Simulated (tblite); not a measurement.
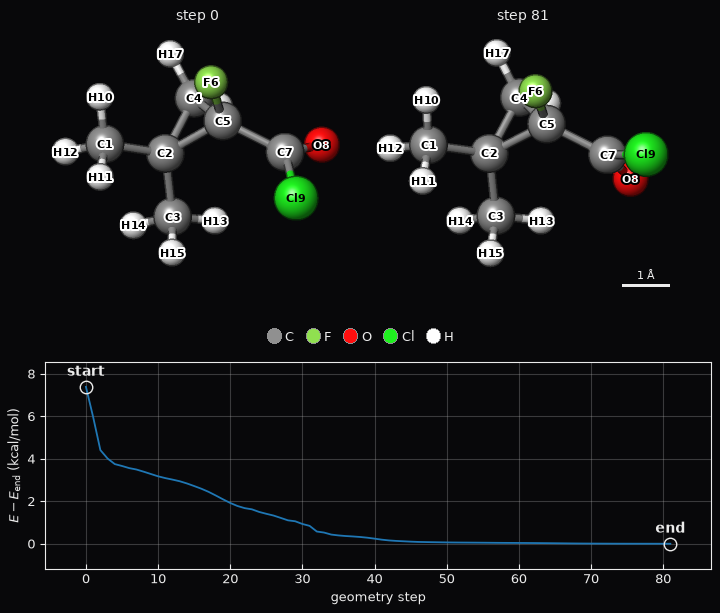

First and last geometry of a relaxation of C6H8ClFO, with the history of the run. The picture is a ball-and-stick view, seen at a tilt.

These are results of tblite, GFN2-xTB geometry optimisation, gas phase, not measurements. 

Q: What do the curves and the structures tell?

A: It converged. The energy falls by 7.39 kcal/mol in 81 geometry steps. The Cl atom moves most after the best rigid fit: 1.09 Å. Largest moves by element: Cl 1.09 Å, O 0.81 Å, F 0.22 Å, H 0.19 Å, C 0.10 Å. Some distances before and after: C–O 1.225 → 1.193 Å, C–C 1.498 → 1.466 Å, C–F 1.389 → 1.365 Å, C–C 1.513 → 1.493 Å. Among the angles between lasting bonds that change: O–C–Cl 126.5° → 120.6°, C–C–O 121.6° → 126.1°, C–C–F 113.9° → 116.2°. Among other motions, torsion angles change about C–C by about 45°.

```csv
step,"E − E(0), kcal/mol"
0,0.00
1,-1.42
2,-2.98
3,-3.37
4,-3.64
5,-3.73
6,-3.83
7,-3.89
8,-3.99
9,-4.10
10,-4.21
14,-4.55
17,-4.94
21,-5.61
25,-5.98
29,-6.33
32,-6.81
36,-7.02
40,-7.15
44,-7.27
47,-7.31
51,-7.33
55,-7.34
59,-7.35
62,-7.35
66,-7.37
70,-7.38
74,-7.38
77,-7.38
81,-7.39
```

Run time: the GFN2-xTB geometry optimisation behind this (17 atoms in its input) took 0.61 s of wall time on one thread of Arm Neoverse V1, with a peak memory of 0.18 GiB. The host was shared with other jobs.
